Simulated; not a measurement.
**ZnCdO2: how the settings move a single-point run**

How sensitive is a single-point run of ZnCdO2 to its settings? A reference run comes first, then six runs with altered input. The cell is built on a prototype (ordering on rocksalt) and needn't be the phase found in nature.

Method: reference: DFT, PBEsol, plane waves, PAW.

2 further runs of the same task are left out: 2 that didn't finish.

## Step 1: The structure to begin with

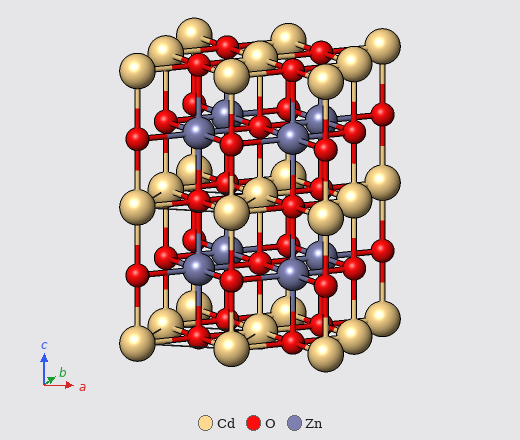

Start, viewed slightly off an axis; cadmium orange, oxygen red, zinc blue. 2×2×2 cells are drawn. Atoms on the faces are drawn again on the opposite ones.

As a file:

```
CELL_PARAMETERS angstrom
3.20144 0.00000 0.00000
0.00000 3.20144 0.00000
0.00000 0.00000 4.51508
ATOMIC_POSITIONS crystal
Cd 0.00000 0.00000 0.00000
O 0.00000 0.00000 0.50000
Zn 0.50000 0.50000 0.50000
O 0.50000 0.50000 0.00000
```

## Step 2: Baseline

Input file input.yaml:

```yaml
crystal:
  lattice:
    - [3.2014430188, 0.0, 0.0]
    - [0.0, 3.2014430188, 0.0]
    - [0.0, 0.0, 4.5150801522]
  atoms:
    - { symbol: Cd, position: [0.0, 0.0, 0.0] }
    - { symbol: O, position: [0.0, 0.0, 0.5] }
    - { symbol: Zn, position: [0.5, 0.5, 0.5] }
    - { symbol: O, position: [0.5, 0.5, 0.0] }
kpoints:
  mp_grid: { grid: [6, 6, 4] }
hamiltonian:
  xc: pbesol
scf:
  occupations: { method: fermi_dirac, width: 0.02 }
  n_extra_bands: 5
output:
  forces: true
  stress: true
  eigenvalues: true
  write_density: true
  write_potential: true
  elf: true
  volumetric_format: npy
```

Run with:

```bash
$ dft run input.yaml --threads 4 --pin off --max-ram 3686MiB --backend cpu --events-out ev --progress --plain --runs-dir out
```

The log of the run (excerpt; [...] marks lines left out):

```text
Warning: RAYON_NUM_THREADS=4 ignored (pool sized by the plan → 4); use --threads N
scf.n_extra_bands = 5 over 22 filled bands (N_el = 44.0): the run solves 27 bands
[...]
Pseudopotentials: kind: paw
Pseudopotential: Cd, paw, valence charge 20, recommended cutoff 420 eV (normal), Cd.paw
Pseudopotential: O, paw, valence charge 6, recommended cutoff 420 eV (normal), O.paw
Pseudopotential: Zn, paw, valence charge 12, recommended cutoff 420 eV (normal), Zn.paw
Functional definition: PBEsol
[...]
Crystal: 4 atoms, lattice volume = 46.276 Å³
Basis set: ecut = 420 eV, 911 PW (Γ), exchange–correlation on 48×48×64 points (8 copies of the dense FFT grid, shifted against one another)
Bands: 27, of which v1, the nominal top of the filled ones, is band 22 counted from 1 (21 counted from 0)
Symmetry: 16 space group operations
Space group: P4/mmm (ITA 123), of the structure as read, at distance tolerance 3.6e-5 Å
k-points: 30 of 144
[...]
SCF iter   1: F=—  HF=-12585.996292 eV  |F-HF|=—  |Δ(HF+E_count)|=         —  Δρ=1.61e-2  dr2=9.93e-2  ethr=1.77e-3  ⟨swp⟩=5.1  Hψ=3176  notcnv=0
[...]
SCF iter   7: F=-12585.970395 eV  HF=-12585.970395 eV  |F-HF|=2.50e-9  |Δ(HF+E_count)|=   4.79e-8  Δρ=4.70e-6  dr2=6.44e-9  ethr=2.27e-10  ⟨swp⟩=10.0  Hψ=4750  notcnv=0
[...]
SCF converged after 7 iterations
Free energy (F): -12585.970395 eV
[...]
E sigma→0 (E₀):  -12585.970041 eV
Entropy (-TS):   -0.000707 eV (-0.177 meV/atom)
Fermi energy:    11.581447 eV
[...]
--- Forces (eV/Å), atoms counted from 1 ---
  atom   1  Cd    -0.00000000     0.00000000     0.00000000
  atom   2  O     -0.00000000     0.00000000     0.00000000
  atom   3  Zn     0.00000000     0.00000000     0.00000000
  atom   4  O      0.00000000     0.00000000     0.00000000
[...]
--- Stress (GPa, compression-positive) ---
       -0.973777       0.000000       0.000000
        0.000000      -0.973777       0.000000
        0.000000       0.000000      -1.176001
  P = ⅓ Tr σ = -1.0412 GPa (-10.412 kbar)
--- Band table (eV; the first three rows and the last of 30) ---
  k-point 0: bands = ["-88.7402", "-49.8804", "-49.8733", "-49.8733", "-6.6206", "-5.6703", "4.3520", "5.0767", "5.0767", "5.2460", "5.4721", "5.7761", "6.1192", "6.1545", "6.1545", "6.2788", "6.3611", "8.5877", "8.5877", "9.7224", "9.7393", "9.7393", "10.9644", "15.0292", "20.3221", [...]
[...]
```

It took 0.79 s on 4 threads of Arm Neoverse V2, shared host; peak memory 0.36 GiB.

## Step 3: Changed: mp_grid.grid [5, 5, 5]

input.yaml, as its differences from that of step 2:

```diff
@@ -11,3 +11,3 @@
 kpoints:
-  mp_grid: { grid: [6, 6, 4] }
+  mp_grid: { grid: [5, 5, 5] }
 hamiltonian:
@@ -21,5 +21 @@
   eigenvalues: true
-  write_density: true
-  write_potential: true
-  elf: true
-  volumetric_format: npy
```

Run with:

```bash
$ dft run input.yaml --threads 4 --pin off --max-ram 3686MiB --backend cpu --events-out ev --progress --plain --runs-dir out
```

The log of the run (excerpt; [...] marks lines left out):

```text
Warning: RAYON_NUM_THREADS=4 ignored (pool sized by the plan → 4); use --threads N
scf.n_extra_bands = 5 over 22 filled bands (N_el = 44.0): the run solves 27 bands
[...]
[... 5 set-up lines as earlier in the session ...]
[...]
Crystal: 4 atoms, lattice volume = 46.276 Å³
Basis set: ecut = 420 eV, 911 PW (Γ), exchange–correlation on 48×48×64 points (8 copies of the dense FFT grid, shifted against one another)
Bands: 27, of which v1, the nominal top of the filled ones, is band 22 counted from 1 (21 counted from 0)
[... 2 set-up lines as earlier in the session ...]
[...]
SCF iter   1: F=—  HF=-12585.990366 eV  |F-HF|=—  |Δ(HF+E_count)|=         —  Δρ=1.60e-2  dr2=9.90e-2  ethr=1.77e-3  ⟨swp⟩=5.2  Hψ=1904  notcnv=0
[...]
SCF iter   7: F=-12585.964529 eV  HF=-12585.964529 eV  |F-HF|=2.99e-9  |Δ(HF+E_count)|=   4.50e-8  Δρ=4.78e-6  dr2=6.92e-9  ethr=2.27e-10  ⟨swp⟩=7.4  Hψ=1798  notcnv=0
[...]
SCF converged after 7 iterations
Free energy (F): -12585.964529 eV
[...]
E sigma→0 (E₀):  -12585.963832 eV
Entropy (-TS):   -0.001394 eV (-0.349 meV/atom)
Fermi energy:    11.367584 eV
[...]
--- Forces (eV/Å), atoms counted from 1 ---
  atom   1  Cd    -0.00000000     0.00000000     0.00000000
  atom   2  O     -0.00000000     0.00000000     0.00000000
  atom   3  Zn     0.00000000    -0.00000000     0.00000000
  atom   4  O      0.00000000     0.00000000     0.00000000
[...]
--- Stress (GPa, compression-positive) ---
       -0.995940       0.000000       0.000000
        0.000000      -0.995940       0.000000
        0.000000       0.000000      -0.995944
  P = ⅓ Tr σ = -0.9959 GPa (-9.959 kbar)
--- Band table (eV; the first three rows and the last of 18) ---
[... band rows left out ...]
[...]
```

Wall time 0.51 s (4 threads of Arm Neoverse V2, shared host); peak memory 0.33 GiB.

Changing the k-point mesh moves the energy by +1.5 meV/atom. The energy is not variational in the mesh, so the sign tells nothing.

## Step 4: Variant: mixing.ndim 1

input.yaml, as its differences from that of step 2:

```diff
@@ -17,2 +17,4 @@
   n_extra_bands: 5
+  mixing: { ndim: 1 }
+  max_iter: 91
 output:
@@ -21,5 +23 @@
   eigenvalues: true
-  write_density: true
-  write_potential: true
-  elf: true
-  volumetric_format: npy
```

Run with:

```bash
$ dft run input.yaml --threads 4 --pin off --max-ram 3686MiB --backend cpu --events-out ev --progress --plain --runs-dir out
```

The log of the run (excerpt; [...] marks lines left out):

```text
Warning: RAYON_NUM_THREADS=4 ignored (pool sized by the plan → 4); use --threads N
scf.n_extra_bands = 5 over 22 filled bands (N_el = 44.0): the run solves 27 bands
[...]
[... 5 set-up lines as earlier in the session ...]
[...]
Crystal: 4 atoms, lattice volume = 46.276 Å³
Basis set: ecut = 420 eV, 911 PW (Γ), exchange–correlation on 48×48×64 points (8 copies of the dense FFT grid, shifted against one another)
Bands: 27, of which v1, the nominal top of the filled ones, is band 22 counted from 1 (21 counted from 0)
[... 2 set-up lines as earlier in the session ...]
[...]
SCF iter   1: F=—  HF=-12585.996292 eV  |F-HF|=—  |Δ(HF+E_count)|=         —  Δρ=1.61e-2  dr2=9.93e-2  ethr=1.77e-3  ⟨swp⟩=5.1  Hψ=3176  notcnv=0
[...]
SCF iter  20: F=-12585.970395 eV  HF=-12585.970395 eV  |F-HF|=1.41e-9  |Δ(HF+E_count)|=  1.93e-10  Δρ=2.12e-6  dr2=3.55e-9  ethr=1.57e-11  ⟨swp⟩=5.2  Hψ=2267  notcnv=0
[...]
SCF converged after 20 iterations
Free energy (F): -12585.970395 eV
[...]
E sigma→0 (E₀):  -12585.970041 eV
Entropy (-TS):   -0.000708 eV (-0.177 meV/atom)
Fermi energy:    11.581534 eV
[...]
--- Forces (eV/Å), atoms counted from 1 ---
  atom   1  Cd    -0.00000000     0.00000000     0.00000000
  atom   2  O     -0.00000000    -0.00000000     0.00000000
  atom   3  Zn     0.00000000    -0.00000000     0.00000000
  atom   4  O     -0.00000000    -0.00000000     0.00000000
[...]
--- Stress (GPa, compression-positive) ---
       -0.973613       0.000000       0.000000
        0.000000      -0.973613       0.000000
        0.000000       0.000000      -1.175758
  P = ⅓ Tr σ = -1.0410 GPa (-10.410 kbar)
--- Band table (eV; the first three rows and the last of 30) ---
[... band rows left out ...]
[...]
```

It took 0.95 s on 4 threads of Arm Neoverse V2, shared host; peak memory 0.35 GiB.

The changed mixing doesn't alter the result here (within 0.5 meV/atom).

## Step 5: Variant: ecutwfc 900

input.yaml, as its differences from that of step 2:

```diff
@@ -21,5 +21,3 @@
   eigenvalues: true
-  write_density: true
-  write_potential: true
-  elf: true
-  volumetric_format: npy
+basis:
+  ecutwfc: 900
```

Run with:

```bash
$ dft run input.yaml --threads 4 --pin off --max-ram 3686MiB --backend cpu --events-out ev --progress --plain --runs-dir out
```

The log of the run (excerpt; [...] marks lines left out):

```text
Warning: RAYON_NUM_THREADS=4 ignored (pool sized by the plan → 4); use --threads N
scf.n_extra_bands = 5 over 22 filled bands (N_el = 44.0): the run solves 27 bands
[...]
[... 5 set-up lines as earlier in the session ...]
[...]
Crystal: 4 atoms, lattice volume = 46.276 Å³
Basis set: ecut = 900 eV, 2839 PW (Γ), exchange–correlation on 64×64×90 points (8 copies of the dense FFT grid, shifted against one another)
Bands: 27, of which v1, the nominal top of the filled ones, is band 22 counted from 1 (21 counted from 0)
[... 2 set-up lines as earlier in the session ...]
[...]
SCF iter   1: F=—  HF=-12586.016354 eV  |F-HF|=—  |Δ(HF+E_count)|=         —  Δρ=1.59e-2  dr2=9.80e-2  ethr=1.77e-3  ⟨swp⟩=5.5  Hψ=3508  notcnv=0
[...]
SCF iter   7: F=-12585.989596 eV  HF=-12585.989596 eV  |F-HF|=6.98e-10  |Δ(HF+E_count)|=   8.39e-8  Δρ=5.14e-6  dr2=5.06e-9  ethr=2.27e-10  ⟨swp⟩=7.9  Hψ=3624  notcnv=0
[...]
SCF converged after 7 iterations
Free energy (F): -12585.989596 eV
[...]
E sigma→0 (E₀):  -12585.989244 eV
Entropy (-TS):   -0.000705 eV (-0.176 meV/atom)
Fermi energy:    11.580027 eV
[...]
--- Forces (eV/Å), atoms counted from 1 ---
  atom   1  Cd    -0.00000000    -0.00000000     0.00000000
  atom   2  O     -0.00000000     0.00000000     0.00000000
  atom   3  Zn     0.00000000     0.00000000     0.00000000
  atom   4  O      0.00000000     0.00000000     0.00000000
[...]
--- Stress (GPa, compression-positive) ---
       -1.003394       0.000000       0.000000
        0.000000      -1.003394       0.000000
        0.000000       0.000000      -1.208304
  P = ⅓ Tr σ = -1.0717 GPa (-10.717 kbar)
--- Band table (eV; the first three rows and the last of 30) ---
[... band rows left out ...]
[...]
```

Run time: 1.4 s. Hardware: 4 threads of Arm Neoverse V2, shared host; peak memory 0.47 GiB.

Changing the cutoff moves the energy by -4.8 meV/atom. More plane waves (900 against 420 eV) lower the energy, so the reference carries about that much basis error.

## Step 6: Changed: ecutwfc 300

input.yaml, as its differences from that of step 2:

```diff
@@ -21,5 +21,3 @@
   eigenvalues: true
-  write_density: true
-  write_potential: true
-  elf: true
-  volumetric_format: npy
+basis:
+  ecutwfc: 300
```

Run with:

```bash
$ dft run input.yaml --threads 4 --pin off --max-ram 3686MiB --backend cpu --events-out ev --progress --plain --runs-dir out
```

The log of the run (excerpt; [...] marks lines left out):

```text
Warning: basis.ecutwfc = 300 eV is below the records' recommended 420 eV, and the density's cutoff is lower with it unless basis.ecutrho_ratio is high enough to keep the records' density cutoff: compare with a run at a higher cutoff
Warning: RAYON_NUM_THREADS=4 ignored (pool sized by the plan → 4); use --threads N
scf.n_extra_bands = 5 over 22 filled bands (N_el = 44.0): the run solves 27 bands
[...]
[... 5 set-up lines as earlier in the session ...]
[...]
Crystal: 4 atoms, lattice volume = 46.276 Å³
Basis set: ecut = 300 eV, 537 PW (Γ), exchange–correlation on 40×40×54 points (8 copies of the dense FFT grid, shifted against one another)
Bands: 27, of which v1, the nominal top of the filled ones, is band 22 counted from 1 (21 counted from 0)
[...]
[... 1 set-up line as earlier in the session ...]
k-points: 30 of 144
[...]
SCF iter   1: F=—  HF=-12584.869647 eV  |F-HF|=—  |Δ(HF+E_count)|=         —  Δρ=3.05e-2  dr2=2.35e-1  ethr=1.77e-3  ⟨swp⟩=5.1  Hψ=3061  notcnv=0
[...]
SCF iter   7: F=-12584.800456 eV  HF=-12584.800456 eV  |F-HF|=5.64e-10  |Δ(HF+E_count)|=   3.33e-7  Δρ=9.17e-6  dr2=1.53e-8  ethr=2.27e-10  ⟨swp⟩=7.7  Hψ=2981  notcnv=0
[...]
SCF converged after 7 iterations
Free energy (F): -12584.800456 eV
[...]
E sigma→0 (E₀):  -12584.800093 eV
Entropy (-TS):   -0.000727 eV (-0.182 meV/atom)
Fermi energy:    11.566251 eV
[...]
--- Forces (eV/Å), atoms counted from 1 ---
  atom   1  Cd    -0.00000000    -0.00000000     0.00000000
  atom   2  O      0.00000000     0.00000000     0.00000000
  atom   3  Zn     0.00000000    -0.00000000     0.00000000
  atom   4  O      0.00000000     0.00000000     0.00000000
[...]
--- Stress (GPa, compression-positive) ---
       -0.978909       0.000000       0.000000
        0.000000      -0.978909       0.000000
        0.000000       0.000000      -1.301244
  P = ⅓ Tr σ = -1.0864 GPa (-10.864 kbar)
--- Band table (eV; the first three rows and the last of 30) ---
[... band rows left out ...]
[...]
```

Run time: 0.52 s. Hardware: 4 threads of Arm Neoverse V2, shared host; peak memory 0.32 GiB.

Changing the cutoff moves the energy by +292.5 meV/atom. The lower cutoff gives the higher energy: the smaller basis describes the state less well. The log warns that the cutoff is under what these potentials recommend, so the shift is basis error.

## Step 7: Variant: occupations.width 0.001

input.yaml, as its differences from that of step 2:

```diff
@@ -15,3 +15,3 @@
 scf:
-  occupations: { method: fermi_dirac, width: 0.02 }
+  occupations: { method: fermi_dirac, width: 0.001 }
   n_extra_bands: 5
@@ -21,5 +21 @@
   eigenvalues: true
-  write_density: true
-  write_potential: true
-  elf: true
-  volumetric_format: npy
```

Run with:

```bash
$ dft run input.yaml --threads 4 --pin off --max-ram 3686MiB --backend cpu --events-out ev --progress --plain --runs-dir out
```

The log of the run (excerpt; [...] marks lines left out):

```text
Warning: RAYON_NUM_THREADS=4 ignored (pool sized by the plan → 4); use --threads N
scf.n_extra_bands = 5 over 22 filled bands (N_el = 44.0): the run solves 27 bands
[...]
[... 5 set-up lines as earlier in the session ...]
[...]
Crystal: 4 atoms, lattice volume = 46.276 Å³
Basis set: ecut = 420 eV, 911 PW (Γ), exchange–correlation on 48×48×64 points (8 copies of the dense FFT grid, shifted against one another)
Bands: 27, of which v1, the nominal top of the filled ones, is band 22 counted from 1 (21 counted from 0)
[... 2 set-up lines as earlier in the session ...]
[...]
SCF iter   1: F=—  HF=-12585.995805 eV  |F-HF|=—  |Δ(HF+E_count)|=         —  Δρ=1.61e-2  dr2=9.92e-2  ethr=1.77e-3  ⟨swp⟩=5.1  Hψ=3177  notcnv=0
[...]
SCF iter   7: F=-12585.969915 eV  HF=-12585.969915 eV  |F-HF|=2.22e-9  |Δ(HF+E_count)|=   4.65e-8  Δρ=4.91e-6  dr2=6.66e-9  ethr=2.27e-10  ⟨swp⟩=7.3  Hψ=2940  notcnv=0
[...]
SCF converged after 7 iterations
Free energy (F): -12585.969915 eV
[...]
E sigma→0 (E₀):  -12585.969906 eV
Entropy (-TS):   -0.000019 eV (-0.005 meV/atom)
Fermi energy:    11.568291 eV
[...]
--- Forces (eV/Å), atoms counted from 1 ---
  atom   1  Cd    -0.00000000     0.00000000     0.00000000
  atom   2  O     -0.00000000    -0.00000000     0.00000000
  atom   3  Zn     0.00000000     0.00000000     0.00000000
  atom   4  O      0.00000000     0.00000000     0.00000000
[...]
--- Stress (GPa, compression-positive) ---
       -0.930678       0.000000       0.000000
        0.000000      -0.930678       0.000000
        0.000000       0.000000      -1.266748
  P = ⅓ Tr σ = -1.0427 GPa (-10.427 kbar)
--- Band table (eV; the first three rows and the last of 30) ---
[... band rows left out ...]
[...]
```

It took 0.64 s on 4 threads of Arm Neoverse V2, shared host; peak memory 0.35 GiB.

Changing the smearing hardly moves the energy: 0.0 meV/atom.

## Step 8: Variant: xc lda

input.yaml, as its differences from that of step 2:

```diff
@@ -13,3 +13,3 @@
 hamiltonian:
-  xc: pbesol
+  xc: lda
 scf:
@@ -21,5 +21 @@
   eigenvalues: true
-  write_density: true
-  write_potential: true
-  elf: true
-  volumetric_format: npy
```

Run with:

```bash
$ dft run input.yaml --threads 4 --pin off --max-ram 3686MiB --backend cpu --events-out ev --progress --plain --runs-dir out
```

The log of the run (excerpt; [...] marks lines left out):

```text
Warning: RAYON_NUM_THREADS=4 ignored (pool sized by the plan → 4); use --threads N
scf.n_extra_bands = 5 over 22 filled bands (N_el = 44.0): the run solves 27 bands
[...]
[... 4 set-up lines as earlier in the session ...]
Functional definition: SPW92
[...]
Crystal: 4 atoms, lattice volume = 46.276 Å³
Basis set: ecut = 420 eV, 911 PW (Γ)
Bands: 27, of which v1, the nominal top of the filled ones, is band 22 counted from 1 (21 counted from 0)
[... 2 set-up lines as earlier in the session ...]
k-points: 30 of 144
[...]
SCF iter   1: F=—  HF=-12474.032810 eV  |F-HF|=—  |Δ(HF+E_count)|=         —  Δρ=1.90e-2  dr2=1.44e-1  ethr=1.77e-3  ⟨swp⟩=5.2  Hψ=3202  notcnv=0
[...]
SCF iter   7: F=-12473.993305 eV  HF=-12473.993305 eV  |F-HF|=6.02e-9  |Δ(HF+E_count)|=   7.79e-8  Δρ=5.26e-6  dr2=9.50e-9  ethr=2.27e-10  ⟨swp⟩=7.6  Hψ=3091  notcnv=0
[...]
SCF converged after 7 iterations
Free energy (F): -12473.993305 eV
[...]
E sigma→0 (E₀):  -12473.992952 eV
Entropy (-TS):   -0.000706 eV (-0.176 meV/atom)
Fermi energy:    11.329747 eV
[...]
--- Forces (eV/Å), atoms counted from 1 ---
  atom   1  Cd    -0.00000000    -0.00000000     0.00000000
  atom   2  O     -0.00000000     0.00000000     0.00000000
  atom   3  Zn     0.00000000    -0.00000000     0.00000000
  atom   4  O      0.00000000     0.00000000     0.00000000
[...]
--- Stress (GPa, compression-positive) ---
       -6.733445       0.000000       0.000000
        0.000000      -6.733445       0.000000
        0.000000       0.000000      -6.984213
  P = ⅓ Tr σ = -6.8170 GPa (-68.170 kbar)
--- Band table (eV; the first three rows and the last of 30) ---
[... band rows left out ...]
[...]
```

Wall time 0.61 s (4 threads of Arm Neoverse V2, shared host); peak memory 0.34 GiB.

After a change of functional the difference of the totals has no physical meaning; the pressure goes from -1.0 to -6.8 GPa. At this fixed cell a lower pressure means that this functional prefers a smaller volume than the reference.

## Step 9: Side by side

```
                       run     ending       energy change  pressure (GPa)  gap (eV)  force (eV/Å)  cycles    time
                 reference  converged                   0            -1.0      0.00          0.00       7  0.79 s
 1: mp_grid.grid [5, 5, 5]  converged       +1.5 meV/atom            -1.0      0.00          0.00       7  0.51 s
          2: mixing.ndim 1  converged        0.0 meV/atom            -1.0      0.00          0.00      20  0.95 s
            3: ecutwfc 900  converged       -4.8 meV/atom            -1.1      0.00          0.00       7   1.4 s
            4: ecutwfc 300  converged     +292.5 meV/atom            -1.1      0.00          0.00       7  0.52 s
5: occupations.width 0.001  converged  0.0 meV/atom (σ→0)            -1.0      0.00          0.00       7  0.64 s
                 6: xc lda  converged      not comparable            -6.8      0.00          0.00       7  0.61 s
```

Times don't compare one to one where runs were asked for different outputs or read a saved state (see the inputs); cycles may leave out searches for a lower state.

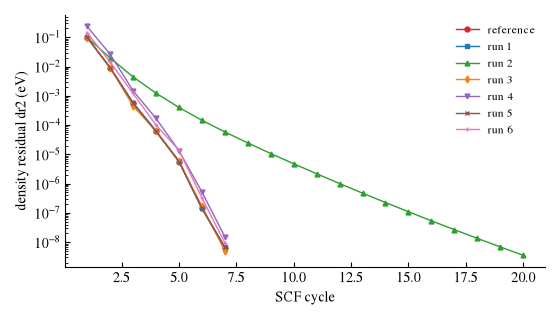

Residual by cycle in the longest SCF loop of each run; runs are numbered as in the table.

**Reading.** Semilocal functionals close small gaps, so the missing gap need not be the real solid's. Run 4 ran under the cutoff that the potentials recommend, as the log warns, so basis error is mixed into its values.
